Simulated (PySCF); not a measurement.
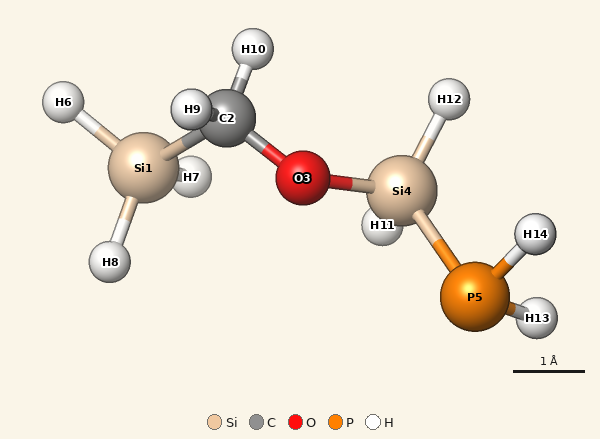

Figure 1. The starting structure (ball-and-stick view, seen at a tilt; atoms are numbered from 1 in the order of the input).

CH9OPSi2: geometry relaxation

The run: geometry relaxation of CH9OPSi2. Method and program: PBE0-D3(BJ)/def2-SVP geometry optimisation, gas phase (PySCF 2.14.0).

**The input**
```
{"job": {"xc": "PBE0", "basis": "def2-SVP", "d3": "d3bj", "grid": 1, "shake": 0.01, "kind": "geom"}, "charge": 0, "multiplicity": 1}
Si    -2.340320     0.487460     0.149090
C     -1.200050    -0.584400    -0.904400
O      0.098010    -0.075880    -0.962250
Si     1.330160    -0.228830     0.127130
P      2.932890     0.862620    -0.913740
H     -3.691600    -0.093100     0.054000
H     -1.885680     0.506390     1.531580
H     -2.347930     1.872510    -0.405870
H     -1.549120    -0.625180    -1.917360
H     -1.176500    -1.607060    -0.507800
H      0.972730     0.396800     1.428310
H      1.577780    -1.646390     0.426990
H      3.676720     0.977010     0.231140
H      3.595760    -0.257030    -1.319630
```

The first line tells a small driver script what to run in PySCF; the rest is the geometry in Å.

Run as:
```bash
OMP_NUM_THREADS=1 python <driver script> task.json out
```

**What the program printed**
```
step   0  E = -1038.20668703  max force = 0.028107
step   1  E = -1038.21429257  max force = 0.006964
step   2  E = -1038.21484780  max force = 0.001911
step   3  E = -1038.21498361  max force = 0.001545
step   4  E = -1038.21515204  max force = 0.002059
step   5  E = -1038.21526860  max force = 0.001659
step   6  E = -1038.21534161  max force = 0.001396
step   7  E = -1038.21540924  max force = 0.001291
step   8  E = -1038.21545207  max force = 0.001022
step   9  E = -1038.21547525  max force = 0.000364
step  10  E = -1038.21548347  max force = 0.000380
optimisation converged
```

**Trajectory as extended XYZ (Å, eV, eV/Å), 11 frames, from step=0 to step=10**
```
14
Properties=species:S:1:pos:R:3:forces:R:3 step=0 energy=-28251.04293
Si   -2.3403    0.4875    0.1491   -0.1149   0.2256  -0.7475
C    -1.2001   -0.5844   -0.9044    0.4761  -0.0517   0.8442
O     0.0980   -0.0759   -0.9623    0.3020   0.3930  -0.2559
Si    1.3302   -0.2288    0.1271   -0.4583   0.1071   0.1649
P     2.9329    0.8626   -0.9137   -0.8890   1.4453  -0.7290
H    -3.6916   -0.0931    0.0540   -0.4315  -0.1086   0.0816
H    -1.8857    0.5064    1.5316    0.1997   0.0237   0.7071
H    -2.3479    1.8725   -0.4059   -0.0160   0.0445   0.0589
H    -1.5491   -0.6252   -1.9174   -0.6356  -0.1843  -0.9579
H    -1.1765   -1.6071   -0.5078   -0.2693  -0.4312   0.0183
H     0.9727    0.3968    1.4283    0.0612   0.2182   0.1627
H     1.5778   -1.6464    0.4270    0.1622  -0.5594   0.0220
H     3.6767    0.9770    0.2311    0.8662   0.1993   1.1762
H     3.5958   -0.2570   -1.3196    0.7472  -1.3215  -0.5457
14
Properties=species:S:1:pos:R:3:forces:R:3 step=1 energy=-28251.24989
Si   -2.4720    0.4827    0.2673    0.0317   0.0586   0.1632
C    -1.2790   -0.5853   -0.7606    0.0119   0.0113  -0.2836
O     0.0129   -0.0205   -0.8529   -0.0500   0.0345   0.0029
Si    1.2746   -0.1241    0.2311   -0.0537  -0.0702   0.0084
P     3.0002    0.9504   -0.7461    0.3581  -0.2538   0.0933
H    -3.8509   -0.0951    0.2182    0.0172  -0.0328  -0.0329
H    -2.0214    0.5198    1.6949   -0.0117   0.0060  -0.0401
H    -2.4985    1.8789   -0.2589    0.0064  -0.0096  -0.0300
H    -1.6883   -0.6613   -1.7909    0.1007  -0.0089   0.2060
H    -1.2594   -1.6212   -0.3675    0.0411   0.0100   0.0189
H     0.9595    0.5898    1.5084   -0.0123  -0.0243   0.0143
H     1.5492   -1.5691    0.5301   -0.0161   0.0519   0.0344
H     3.7584    1.0469    0.4820   -0.2315  -0.0763  -0.2470
H     3.6755   -0.2573   -1.1684   -0.1917   0.3037   0.0923
14
Properties=species:S:1:pos:R:3:forces:R:3 step=2 energy=-28251.26500
Si   -2.4595    0.4824    0.2737   -0.0137   0.0133   0.0445
C    -1.2653   -0.5709   -0.7693   -0.0047  -0.0516  -0.0319
O     0.0165    0.0058   -0.8643    0.0175   0.0983  -0.0564
Si    1.2635   -0.1106    0.2312    0.0219  -0.0174  -0.0162
P     3.0029    0.9383   -0.7450    0.0514  -0.0355   0.0370
H    -3.8247   -0.1272    0.2306   -0.0004  -0.0076  -0.0068
H    -1.9977    0.5325    1.6950    0.0015   0.0027  -0.0127
H    -2.5133    1.8734   -0.2641   -0.0002  -0.0034  -0.0113
H    -1.6762   -0.6575   -1.7913    0.0099  -0.0031   0.0277
H    -1.2232   -1.6045   -0.3721   -0.0162  -0.0128   0.0163
H     0.9451    0.6027    1.5083   -0.0018  -0.0059   0.0019
H     1.5171   -1.5551    0.5377   -0.0068  -0.0011   0.0347
H     3.7304    0.9931    0.4874   -0.0150  -0.0217  -0.0316
H     3.6450   -0.2678   -1.1711   -0.0433   0.0460   0.0048
14
Properties=species:S:1:pos:R:3:forces:R:3 step=3 energy=-28251.26869
Si   -2.4632    0.4795    0.2756   -0.0060  -0.0001  -0.0140
C    -1.2563   -0.5569   -0.7721    0.0055  -0.0570   0.0517
O     0.0187    0.0361   -0.8706   -0.0048   0.0795  -0.0440
Si    1.2606   -0.0947    0.2296    0.0275  -0.0248  -0.0031
P     3.0193    0.9285   -0.7365   -0.0445   0.0520   0.0121
H    -3.8160   -0.1582    0.2369    0.0008   0.0011   0.0022
H    -1.9959    0.5434    1.6934    0.0047   0.0026   0.0027
H    -2.5437    1.8657   -0.2711   -0.0058   0.0007  -0.0004
H    -1.6692   -0.6522   -1.7904   -0.0075   0.0001  -0.0299
H    -1.2000   -1.5891   -0.3712   -0.0112  -0.0003   0.0047
H     0.9466    0.6164    1.5090   -0.0022   0.0107  -0.0057
H     1.4911   -1.5423    0.5405   -0.0041  -0.0068   0.0200
H     3.7439    0.9420    0.4942    0.0376  -0.0127   0.0346
H     3.6250   -0.2836   -1.1808    0.0100  -0.0449  -0.0309
14
Properties=species:S:1:pos:R:3:forces:R:3 step=4 energy=-28251.27327
Si   -2.4747    0.4743    0.2742    0.0092  -0.0106  -0.0630
C    -1.2392   -0.5313   -0.7722    0.0051  -0.0417   0.0798
O     0.0218    0.0941   -0.8737   -0.0202   0.0367   0.0013
Si    1.2574   -0.0669    0.2320    0.0252  -0.0324   0.0169
P     3.0485    0.9119   -0.7163   -0.0853   0.1059   0.0018
H    -3.8032   -0.2132    0.2423   -0.0020   0.0078   0.0117
H    -2.0037    0.5661    1.6883    0.0063   0.0032   0.0138
H    -2.6058    1.8508   -0.2873   -0.0087   0.0025   0.0094
H    -1.6503   -0.6422   -1.7887   -0.0182  -0.0010  -0.0577
H    -1.1567   -1.5600   -0.3653   -0.0054   0.0102  -0.0070
H     0.9553    0.6410    1.5161   -0.0021   0.0275  -0.0155
H     1.4450   -1.5212    0.5437   -0.0013  -0.0051  -0.0009
H     3.7810    0.8404    0.5060    0.0613  -0.0141   0.0611
H     3.5855   -0.3093   -1.2126    0.0360  -0.0890  -0.0518
14
Properties=species:S:1:pos:R:3:forces:R:3 step=5 energy=-28251.27645
Si   -2.4897    0.4706    0.2664    0.0165  -0.0111  -0.0602
C    -1.2224   -0.5079   -0.7674   -0.0026  -0.0090   0.0380
O     0.0247    0.1495   -0.8633   -0.0249  -0.0175   0.0488
Si    1.2578   -0.0443    0.2429    0.0101  -0.0233   0.0155
P     3.0734    0.8994   -0.6918   -0.0552   0.0853   0.0077
H    -3.7950   -0.2601    0.2400   -0.0035   0.0085   0.0142
H    -2.0223    0.5919    1.6798    0.0059   0.0033   0.0123
H    -2.6662    1.8361   -0.3091   -0.0061   0.0022   0.0093
H    -1.6247   -0.6336   -1.7862   -0.0090  -0.0024  -0.0430
H    -1.1177   -1.5322   -0.3545   -0.0009   0.0117  -0.0097
H     0.9715    0.6602    1.5326   -0.0013   0.0289  -0.0173
H     1.4058   -1.5054    0.5461    0.0034   0.0003  -0.0096
H     3.8247    0.7311    0.5112    0.0439  -0.0153   0.0372
H     3.5410   -0.3207   -1.2600    0.0237  -0.0615  -0.0433
14
Properties=species:S:1:pos:R:3:forces:R:3 step=6 energy=-28251.27843
Si   -2.5024    0.4711    0.2550    0.0114  -0.0038  -0.0233
C    -1.2127   -0.4965   -0.7591   -0.0064   0.0185  -0.0233
O     0.0262    0.1799   -0.8413   -0.0123  -0.0510   0.0718
Si    1.2620   -0.0363    0.2600   -0.0091  -0.0041  -0.0069
P     3.0843    0.8989   -0.6703   -0.0067   0.0244   0.0123
H    -3.7964   -0.2796    0.2317   -0.0028   0.0048   0.0101
H    -2.0433    0.6139    1.6698    0.0044   0.0019   0.0031
H    -2.7006    1.8285   -0.3322   -0.0007   0.0004   0.0023
H    -1.6012   -0.6309   -1.7835    0.0058  -0.0024  -0.0092
H    -1.0994   -1.5175   -0.3412    0.0021   0.0058  -0.0046
H     0.9898    0.6636    1.5551   -0.0022   0.0165  -0.0108
H     1.3913   -1.5025    0.5478    0.0069   0.0045  -0.0046
H     3.8611    0.6494    0.5049    0.0089  -0.0081  -0.0008
H     3.5023   -0.3073   -1.3102    0.0008  -0.0075  -0.0160
14
Properties=species:S:1:pos:R:3:forces:R:3 step=7 energy=-28251.28027
Si   -2.5116    0.4762    0.2410   -0.0023   0.0064   0.0208
C    -1.2095   -0.4971   -0.7488   -0.0048   0.0296  -0.0664
O     0.0268    0.1862   -0.8108    0.0092  -0.0541   0.0610
Si    1.2686   -0.0421    0.2816   -0.0234   0.0177  -0.0331
P     3.0813    0.9120   -0.6493    0.0330  -0.0390   0.0077
H    -3.8058   -0.2742    0.2211   -0.0010  -0.0002   0.0028
H    -2.0606    0.6352    1.6575    0.0022  -0.0001  -0.0072
H    -2.7095    1.8278   -0.3593    0.0041  -0.0019  -0.0063
H    -1.5798   -0.6365   -1.7804    0.0162  -0.0011   0.0237
H    -1.0994   -1.5158   -0.3255    0.0035  -0.0021   0.0027
H     1.0059    0.6491    1.5831   -0.0047  -0.0029   0.0011
H     1.4002   -1.5117    0.5489    0.0076   0.0061   0.0069
H     3.8898    0.5935    0.4900   -0.0227   0.0025  -0.0298
H     3.4646   -0.2678   -1.3624   -0.0168   0.0391   0.0163
14
Properties=species:S:1:pos:R:3:forces:R:3 step=8 energy=-28251.28144
Si   -2.5147    0.4829    0.2304   -0.0097   0.0094   0.0319
C    -1.2098   -0.5034   -0.7417   -0.0036   0.0201  -0.0525
O     0.0272    0.1785   -0.7880    0.0202  -0.0335   0.0269
Si    1.2732   -0.0527    0.2976   -0.0205   0.0259  -0.0341
P     3.0720    0.9278   -0.6333    0.0358  -0.0464   0.0015
H    -3.8143   -0.2583    0.2146    0.0008  -0.0022  -0.0016
H    -2.0670    0.6526    1.6468    0.0010  -0.0007  -0.0087
H    -2.7018    1.8303   -0.3828    0.0039  -0.0025  -0.0084
H    -1.5660   -0.6460   -1.7779    0.0123   0.0005   0.0258
H    -1.1072   -1.5203   -0.3128    0.0009  -0.0050   0.0051
H     1.0122    0.6270    1.6054   -0.0053  -0.0126   0.0072
H     1.4179   -1.5236    0.5494    0.0062   0.0035   0.0121
H     3.9029    0.5657    0.4764   -0.0247   0.0049  -0.0281
H     3.4361   -0.2260   -1.3975   -0.0173   0.0385   0.0230
14
Properties=species:S:1:pos:R:3:forces:R:3 step=9 energy=-28251.28207
Si   -2.5151    0.4897    0.2235   -0.0066   0.0056   0.0178
C    -1.2101   -0.5082   -0.7373   -0.0034   0.0069  -0.0115
O     0.0283    0.1706   -0.7745    0.0174  -0.0130  -0.0055
Si    1.2758   -0.0607    0.3073   -0.0100   0.0187  -0.0156
P     3.0650    0.9389   -0.6211    0.0168  -0.0180  -0.0009
H    -3.8187   -0.2448    0.2124    0.0014  -0.0018  -0.0024
H    -2.0673    0.6686    1.6384    0.0001   0.0004  -0.0044
H    -2.6935    1.8324   -0.4024    0.0008  -0.0015  -0.0052
H    -1.5574   -0.6545   -1.7754    0.0032   0.0017   0.0106
H    -1.1137   -1.5233   -0.3026   -0.0015  -0.0029   0.0027
H     1.0126    0.6066    1.6212   -0.0044  -0.0107   0.0060
H     1.4323   -1.5319    0.5497    0.0045   0.0005   0.0089
H     3.9086    0.5458    0.4669   -0.0096   0.0009  -0.0108
H     3.4140   -0.1946   -1.4194   -0.0088   0.0133   0.0104
14
Properties=species:S:1:pos:R:3:forces:R:3 step=10 energy=-28251.28229
Si   -2.5140    0.4947    0.2212   -0.0007   0.0009   0.0019
C    -1.2106   -0.5101   -0.7354   -0.0023   0.0015   0.0155
O     0.0294    0.1656   -0.7719    0.0095  -0.0037  -0.0195
Si    1.2764   -0.0645    0.3096   -0.0022   0.0065   0.0029
P     3.0628    0.9429   -0.6154    0.0002   0.0056  -0.0002
H    -3.8189   -0.2375    0.2138    0.0009  -0.0007  -0.0012
H    -2.0646    0.6797    1.6345   -0.0005   0.0018  -0.0004
H    -2.6893    1.8341   -0.4129   -0.0012  -0.0002  -0.0016
H    -1.5558   -0.6592   -1.7733   -0.0025   0.0017  -0.0015
H    -1.1174   -1.5239   -0.2967   -0.0020  -0.0009  -0.0002
H     1.0093    0.5946    1.6270   -0.0030  -0.0038   0.0018
H     1.4396   -1.5356    0.5492    0.0029  -0.0005   0.0030
H     3.9095    0.5358    0.4640    0.0021  -0.0031   0.0012
H     3.4042   -0.1822   -1.4269   -0.0014  -0.0049  -0.0018
```

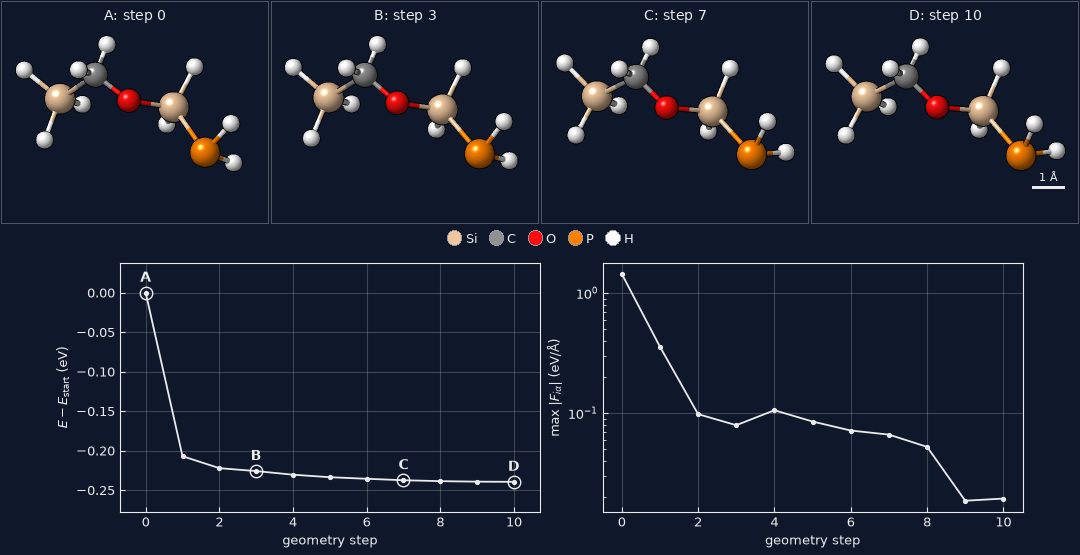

Figure 2. Frames of the relaxation (ball-and-stick view, seen at a tilt) above the curves, on which the letters mark them (steps are counted from 0).

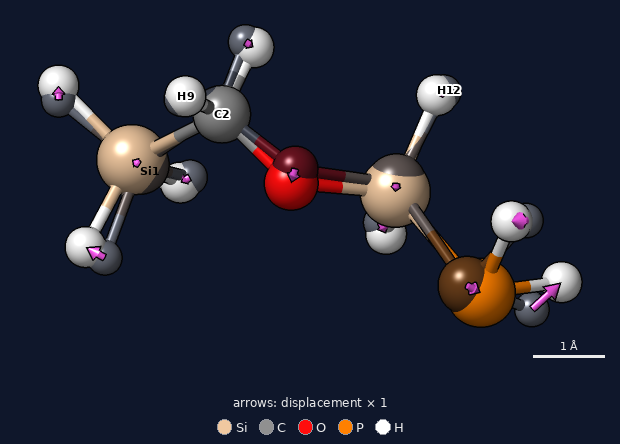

Figure 3. Start (faint) and end (solid) with the displacements as pink arrows, at true length (ball-and-stick view, seen at a tilt). The two geometries are laid on each other by the best rigid fit. H13 moves most after the best rigid fit: 0.57 Å. Largest moves by element: H 0.57 Å, P 0.25 Å, O 0.22 Å, Si 0.13 Å, C 0.07 Å. Among the contacts that change: P5–H14 1.363 → 1.429 Å, P5–H13 1.370 → 1.431 Å, Si4–P5 2.201 → 2.250 Å, Si1–H7 1.455 → 1.495 Å. Among the angles that change: O3–Si4–P5 100.7° → 105.4°, P5–Si4–H11 112.3° → 107.8°, C2–O3–Si4 129.3° → 125.0°. The energy falls by 0.239 eV in 10 geometry steps. The largest force component goes from 1.4 to 0.019 eV/Å. (Atoms are counted from 1 in the order of the input.)

**Summary**

| quantity | value |
| --- | --- |
| outcome | converged |
| total energy | −1038.215483 hartree |
| dipole moment | 1.71 D |
| point group | C1 |
| hardware | 1 CPU thread, shared host |
| wall time | 79 s |
| peak memory | 0.53 GiB |

Hardware: one thread of Arm Neoverse V1. The machine was shared with other jobs.
